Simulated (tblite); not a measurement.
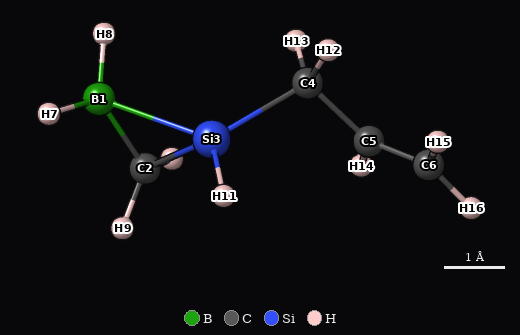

**Figure 1.** The structure as given in the input (ball-and-stick view, seen at a tilt; atoms are numbered from 1 in the order of the input).

Frequency calculation, with input and output: C4H10BSi

System: C4H10BSi, multiplicity 2.
Method: GFN2-xTB harmonic vibrations, gas phase (tblite 0.8.0).

It belongs to a series of runs on one base structure; here: H removed from Si.

**Input**
```
{"job": {"kind": "ir", "xc": "GFN2-xTB", "basis": "xTB"}, "charge": 0, "multiplicity": 2}
B     -2.709729    -0.137907     0.448145
C     -1.743467    -1.378397     0.392836
Si    -0.590819     0.089363     0.745729
C      0.548029     0.694139    -0.670206
C      1.744891    -0.186812    -0.734135
C      2.946374     0.146099    -0.294716
H     -3.282675     0.104177     1.446267
H     -3.049997     0.396401    -0.543044
H     -1.770916    -2.107212     1.193710
H     -1.547534    -1.864552    -0.556626
H      0.092725     0.154221     2.041639
H      0.854712     1.726828    -0.504681
H      0.000743     0.652173    -1.612656
H      1.575263    -1.172965    -1.146899
H      3.143727     1.119718     0.123665
H      3.781076    -0.532036    -0.340437
```

The first line tells a small driver script what to run in tblite; the rest is the geometry in Å.

Hardware: 1 CPU thread, shared host.

Command:
```bash
OMP_NUM_THREADS=1 python <driver script> task.json out
```

**The program's output**
```
mode    cm-1     km/mol
  1      39.7      1.78
  2      70.0      2.82
  3     104.6      2.27
  4     148.5      3.22
  5     231.5      1.82
  6     309.8      3.99
  7     407.0      7.74
  8     414.2     19.65
  9     545.3     17.26
 10     579.9      8.67
 11     605.0     75.50
 12     650.0      0.53
 13     670.8     18.39
 14     755.4     15.58
 15     789.9     18.64
 16     833.1    200.68
 17     848.7     76.58
 18     877.6     15.32
 19     941.8     20.18
 20     951.4     15.81
 21     994.6     60.86
 22     999.4      7.58
 23    1015.4      8.81
 24    1048.6     16.96
 25    1172.4     49.29
 26    1204.1     67.11
 27    1205.7     19.83
 28    1299.0      6.63
 29    1410.8      7.49
 30    1436.5      3.55
 31    1456.7      1.85
 32    1699.7     46.39
 33    2230.5    313.98
 34    2572.7    137.57
 35    2593.7    180.71
 36    2975.9     25.08
 37    2990.1     16.46
 38    3023.6     18.80
 39    3042.1     37.06
 40    3051.4     39.04
 41    3097.6     23.78
 42    3125.6     50.13
```

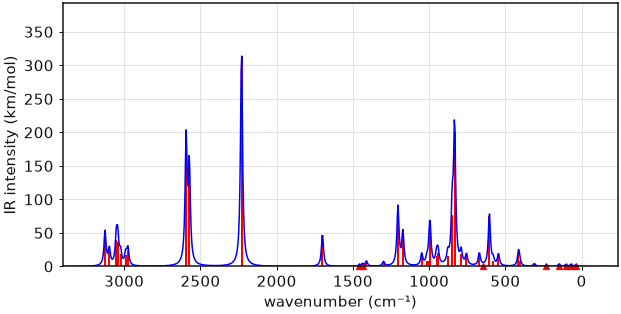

**Figure 2.** Harmonic infrared spectrum, unscaled: sticks (degenerate modes added up, dark ones marked on the axis) with a Lorentzian envelope of 16 cm⁻¹ full width, scaled to the tallest stick. 42 modes from 40 to 3126 cm⁻¹, none imaginary. The strongest line is at 2230 cm⁻¹ (314 km/mol).

**Results in brief**

| quantity | value |
| --- | --- |
| outcome | converged |
| total energy | −449.4053 eV |
| zero-point energy | 77.7980 kcal/mol |
| peak memory | 0.18 GiB |

Time and hardware: the GFN2-xTB harmonic vibrations run behind this (16 atoms in its input) took 0.33 s on one thread of AMD EPYC 9R45. The machine was shared with other jobs, which can slow a run.
